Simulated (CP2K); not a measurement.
**GFN1-xTB run of SnH2ClO (SMILES [OH][SnH][Cl])**

What is the vertical ionisation energy of SnH2ClO at GFN1-xTB? 

The calculation is run with CP2K 2026.2.

## 1. The structure to begin with

SnH2ClO has 5 atoms, charge 0, and is taken as a doublet. SMILES: `[OH][SnH][Cl]`. Geometry: relaxed at PBE0-D4/def2-TZVP. This is one conformer, not always the lowest.

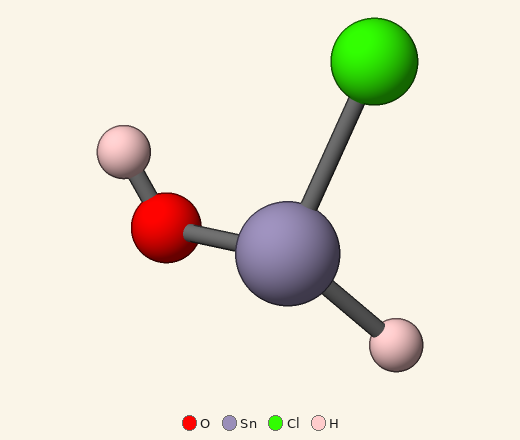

The structure, seen from a chosen angle (oxygen red, tin purple, chlorine green, hydrogen pink).

## 2. A single-point energy at GFN1-xTB

File run.inp:

```
&GLOBAL
 PROJECT_NAME run
 RUN_TYPE ENERGY
 PRINT_LEVEL MEDIUM
&END GLOBAL
&FORCE_EVAL
 METHOD QUICKSTEP
 &DFT
  MULTIPLICITY 2
  LSD T
  &QS
   METHOD XTB
   EPS_DEFAULT 1.0E-10
   &XTB
    GFN_TYPE TBLITE
    &TBLITE
     METHOD GFN1
    &END TBLITE
    CHECK_ATOMIC_CHARGES F
   &END XTB
  &END QS
  &POISSON
   PERIODIC NONE
   POISSON_SOLVER ANALYTIC
  &END POISSON
  ! SCF settings
  &SCF
   SCF_GUESS ATOMIC
   EPS_SCF 1.0E-06
   MAX_SCF 150
   ADDED_MOS 4
   &DIAGONALIZATION
    ALGORITHM STANDARD
   &END DIAGONALIZATION
   &MIXING
    METHOD DIRECT_P_MIXING
    ALPHA 0.4
   &END MIXING
   &SMEAR ON
    METHOD FERMI_DIRAC
    ELECTRONIC_TEMPERATURE [K] 300
   &END SMEAR
  &END SCF
  ! extra output
  &PRINT
   &MOMENTS
    PERIODIC F
    REFERENCE COM
    MAX_MOMENT 1
   &END MOMENTS
   &MO ON
    ENERGIES T
    OCCUPATION_NUMBERS T
    NDIGITS 6
    &EACH
     QS_SCF 0
    &END EACH
    ADD_LAST NUMERIC
   &END MO
   &HIRSHFELD OFF
   &END HIRSHFELD
  &END PRINT
 &END DFT
 ! atoms, cell and kinds
 &SUBSYS
  &CELL
   ABC 10.9 11 9.9
   PERIODIC NONE
  &END CELL
  &COORD
   SCALED T
   O    0.40012844   0.48231364   0.40439899
   Sn   0.58015596   0.48677727   0.41062121
   Cl   0.63378899   0.36345909   0.59560101
   H    0.36621101   0.40411364   0.42653030
   H    0.61373394   0.63654091   0.45202525
  &END COORD
 &END SUBSYS
&END FORCE_EVAL
```

The run is started by

```bash
$ OMP_NUM_THREADS=1 cp2k.psmp -i run.inp > run.out 2>&1
```

Output, shortened:

```text
CP2K| version string:                                       CP2K version 2026.2
[...]
 GLOBAL| Method name                                                        CP2K
[...]
 GLOBAL| Run type                                                         ENERGY
[...]
                             - Atoms:                                          5
[...]
                             - Spherical basis functions:                     26
[...]
 Number of electrons:                                                         10
[...]
  *** SCF run converged in    16 steps ***
[...]
  Fermi energy:                                                -0.40307351914514
[...]
 TB_DIPOLE| Moment [Debye]          1.31832861       0.42924163      -1.21871679
 TB_DIPOLE| Derivative [a.u.]       0.00000000       0.00000000       0.00000000
[...]
 ENERGY| Total FORCE_EVAL ( QS ) energy [hartree]            -12.521369312237299
[...]
```

It took 0.96 s on 1 thread of Intel Xeon 6975P-C (Granite Rapids), shared host; peak memory 0.19 GiB.

## 3. The singlet cation

File mol.inp:

```
&GLOBAL
   PROJECT mol
   RUN_TYPE ENERGY
   PRINT_LEVEL MEDIUM
&END GLOBAL
&FORCE_EVAL
   METHOD QS
   &DFT
      CHARGE 1
      MULTIPLICITY 1
      # Quickstep
      &QS
         METHOD XTB
         EPS_DEFAULT 1.0E-10
         &XTB
            GFN_TYPE TBLITE
            &TBLITE
               METHOD GFN1
            &END TBLITE
            CHECK_ATOMIC_CHARGES F
         &END XTB
      &END QS
      # cluster boundary conditions
      &POISSON
         PERIODIC NONE
         POISSON_SOLVER ANALYTIC
      &END POISSON
      &SCF
         SCF_GUESS ATOMIC
         EPS_SCF 1.0E-06
         MAX_SCF 150
         ADDED_MOS 4
         &DIAGONALIZATION
            ALGORITHM STANDARD
         &END DIAGONALIZATION
         &MIXING
            METHOD DIRECT_P_MIXING
            ALPHA 0.4
         &END MIXING
         &SMEAR ON
            METHOD FERMI_DIRAC
            ELECTRONIC_TEMPERATURE [K] 300
         &END SMEAR
      &END SCF
      &PRINT
         &MOMENTS
            PERIODIC F
            REFERENCE COM
            MAX_MOMENT 1
         &END MOMENTS
         &MO ON
            ENERGIES T
            OCCUPATION_NUMBERS T
            NDIGITS 6
            &EACH
               QS_SCF 0
            &END EACH
            ADD_LAST NUMERIC
         &END MO
         &HIRSHFELD OFF
         &END HIRSHFELD
      &END PRINT
   &END DFT
   &SUBSYS
      &CELL
         ABC [angstrom] 10.9 11 9.9
         PERIODIC NONE
      &END CELL
      &COORD
         SCALED T
         O    0.40012844   0.48231364   0.40439899
         Sn   0.58015596   0.48677727   0.41062121
         Cl   0.63378899   0.36345909   0.59560101
         H    0.36621101   0.40411364   0.42653030
         H    0.61373394   0.63654091   0.45202525
      &END COORD
   &END SUBSYS
&END FORCE_EVAL
```

The run is started by

```bash
$ OMP_NUM_THREADS=1 cp2k.psmp -i mol.inp > mol.out 2>&1
```

Output, shortened:

```text
CP2K| version string:                                       CP2K version 2026.2
[...]
 GLOBAL| Method name                                                        CP2K
[...]
 GLOBAL| Run type                                                         ENERGY
[...]
                             - Atoms:                                          5
[...]
                             - Spherical basis functions:                     26
[...]
 Number of electrons:                                                         18
[...]
  *** SCF run converged in    17 steps ***
[...]
  Fermi energy:                                                -0.65411511787975
[...]
 TB_DIPOLE| Moment [Debye]          1.63155817       0.22158838       1.03447488
 TB_DIPOLE| Derivative [a.u.]       0.00000000       0.00000000       0.00000000
[...]
 ENERGY| Total FORCE_EVAL ( QS ) energy [hartree]            -12.002837075913458
[...]
```

It took 0.88 s on 1 thread of Intel Xeon 6975P-C (Granite Rapids), shared host; peak memory 0.19 GiB.

## 4. Results

Level: GFN1-xTB.

| quantity | value |
| --- | --- |
| doublet SnH2ClO: total energy | -12.52137 Eh |
| doublet SnH2ClO: dipole moment (from atomic charges alone) | 1.85 D |
| doublet SnH2ClO: HOMO energy (highest over α and β) | -11.22 eV |
| doublet SnH2ClO: LUMO energy (lowest over α and β) | -10.71 eV |
| singlet cation: total energy | -12.00284 Eh |
| singlet cation: HOMO energy | -18.55 eV |
| singlet cation: LUMO energy | -17.05 eV |
| singlet cation: HOMO–LUMO gap | 1.50 eV |
| vertical ionisation energy (to the singlet cation) | 14.110 eV |

**Reading.** Removing an electron at fixed nuclei costs 14.11 eV (1361 kJ/mol). Only the singlet of the ionised species was computed; a triplet could lie lower. No empirical shift is applied, and without it xTB methods put this difference several eV too high. The dipole (doublet SnH2ClO) comes from point charges on the atoms alone, without atomic dipoles, so it is partial.
